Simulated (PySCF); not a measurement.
**C₃H₆F₂O₂Si: NMR shielding calculation**

C₃H₆F₂O₂Si, SMILES O=C(CC(F)F)O[SiH3], computed with GIAO PBE0/pcSseg-1 NMR shielding, non-relativistic, gas phase (PySCF 2.14.0).

The geometry comes from this level: GFN2-xTB, NEB image 6 of 0 to 8. It belongs to a series of runs on one base structure; here: NEB image 6 of 0 to 8. Figures and captions count atoms from 1; the log counts them from 0 in places.

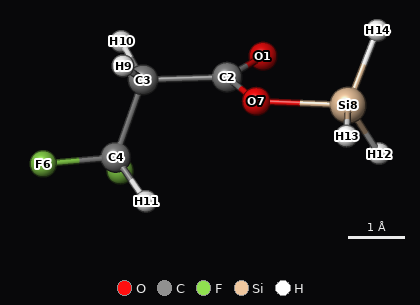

**Figure 1.** The structure (ball-and-stick view, seen at a tilt; atoms are numbered from 1 in the order of the input). Bond lengths as drawn: C–C 1.52 Å, C–F 1.35 to 1.36 Å, C–H 1.09 to 1.10 Å, C–O 1.20 to 1.32 Å, H–Si 1.46 Å and O–Si 1.68 Å.

Input file:
```
{"job": {"kind": "nmr", "xc": "PBE0", "basis": "pcSseg-1", "pop": false}, "charge": 0, "multiplicity": 1}
O      0.445200     1.397600    -0.732100
C      0.148700     0.677600     0.178000
C     -1.250000     0.569400     0.764500
C     -1.986000    -0.629700     0.178200
F     -2.432100    -0.366400    -1.068300
F     -3.087100    -0.908100     0.918900
O      1.008500    -0.123400     0.777700
Si     2.616000    -0.210700     0.309700
H     -1.189000     0.423800     1.843500
H     -1.813700     1.473700     0.531400
H     -1.373700    -1.543800     0.134400
H      2.657500    -0.628000    -1.085000
H      3.029000    -1.227400     1.266400
H      3.226300     1.095000     0.520600
```

The first line tells a small driver script what to run in PySCF; the rest is the geometry in Å.

Run on 1 CPU thread, shared host.

Command:
```bash
OMP_NUM_THREADS=1 python <driver script> task.json out
```

Output:
```
coarse grid: 12952 points
cycle   1  E = -756.6352582422  dE =  1.248e+00  |g| = 1.126e+00  |ddm| = 3.282e+00
cycle   2  E = -756.2242899654  dE =  4.110e-01  |g| = 1.903e+00  |ddm| = 1.796e+00
cycle   3  E = -756.8405271094  dE = -6.162e-01  |g| = 3.005e-01  |ddm| = 1.274e+00
cycle   4  E = -756.8559155059  dE = -1.539e-02  |g| = 9.414e-02  |ddm| = 2.354e-01
cycle   5  E = -756.8573167146  dE = -1.401e-03  |g| = 2.342e-02  |ddm| = 6.064e-02
cycle   6  E = -756.8574318843  dE = -1.152e-04  |g| = 4.678e-03  |ddm| = 1.891e-02
cycle   7  E = -756.8574360224  dE = -4.138e-06  |g| = 1.220e-03  |ddm| = 3.340e-03
final grid: 123408 points
cycle   8  E = -756.9372793596  dE = -2.580e-05  |g| = 1.274e-02  |ddm| = 2.080e-02
cycle   9  E = -756.9372271299  dE =  5.223e-05  |g| = 2.143e-02  |ddm| = 1.899e-02
cycle  10  E = -756.9373065560  dE = -7.943e-05  |g| = 2.456e-03  |ddm| = 1.255e-02
cycle  11  E = -756.9373076156  dE = -1.060e-06  |g| = 3.973e-04  |ddm| = 1.649e-03
cycle  12  E = -756.9373076409  dE = -2.527e-08  |g| = 1.098e-04  |ddm| = 3.078e-04
cycle  13  E = -756.9373076434  dE = -2.476e-09  |g| = 2.352e-05  |ddm| = 9.489e-05
cycle  14  E = -756.9373076435  dE = -1.064e-10  |g| = 7.319e-06  |ddm| = 2.020e-05
```

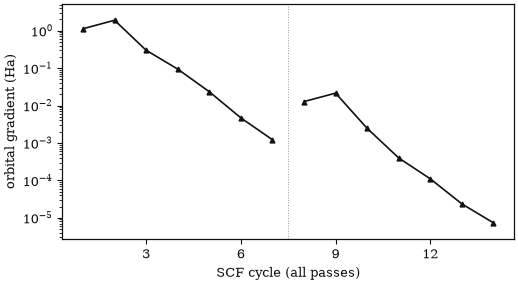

**Figure 2.** Convergence of the self-consistent field: orbital gradient against the SCF cycle. The dotted line marks the change from a coarse to the final integration grid. The first 7 cycles use a coarse grid, the final grid takes over at cycle 8, and the field converges after 14 cycles in all.

```
converged SCF energy = -756.9373076435

GIAO shielding tensors (ppm)
atom      isotropic    diamagn.    paramagn.     s11        s22        s33       span
  0 O     -139.189     402.817    -542.006   -416.342   -262.835    261.611    677.953
  1 C       13.989     252.032    -238.044    -85.784     50.740     77.009    162.793
  2 C      138.523     249.988    -111.465    126.203    133.824    155.543     29.339
  3 C       65.843     242.728    -176.885     46.927     66.699     83.902     36.975
  4 F      296.688     472.605    -175.918    210.358    319.453    360.251    149.893
  5 F      297.015     467.911    -170.895    186.278    328.375    376.393    190.115
  6 O      146.223     401.477    -255.254      1.327    215.560    221.781    220.454
  7 Si     385.936     880.198    -494.262    355.344    361.889    440.575     85.231
  8 H       28.784      29.623      -0.839     25.253     29.417     31.683      6.430
  9 H       28.719      28.697       0.021     26.083     28.233     31.840      5.757
 10 H       25.316      29.302      -3.986     23.117     25.087     27.743      4.626
 11 H       26.720      29.794      -3.074     23.416     25.409     31.336      7.920
 12 H       27.118      29.375      -2.258     23.605     26.007     31.741      8.136
 13 H       26.743      28.906      -2.163     23.446     25.120     31.662      8.216
```

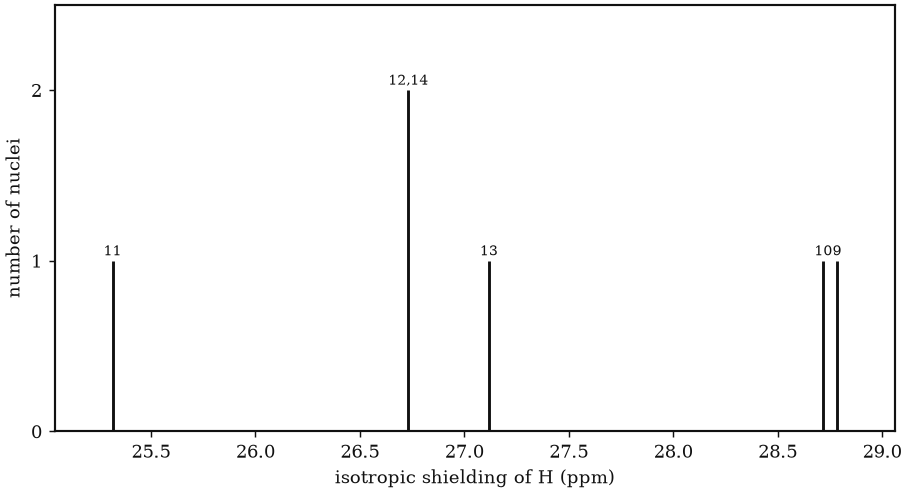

**Figure 3.** Isotropic shieldings of the hydrogen nuclei in this fixed geometry, labelled by atom number; shielding grows to the right, so chemical shift grows to the left. The least shielded is H11 (25.3 ppm), the most shielded H9 (28.8 ppm).

Key numbers:

- outcome: converged
- total energy: −756.937308 hartree
- HOMO: −8.53 eV
- LUMO: −0.41 eV
- dipole moment: 3.13 D
- isotropic shielding, O: −139.2 to 146.2 ppm
- isotropic shielding, C: 14.0 to 138.5 ppm
- isotropic shielding, F: 296.7 to 297.0 ppm
- isotropic shielding, Si: 385.9 ppm
- isotropic shielding, H: 25.3 to 28.8 ppm
- wall time: 56 s
- peak memory: 0.8 GiB

Hardware used: one thread of Intel Xeon at 2.5 GHz. The machine was shared with other jobs.
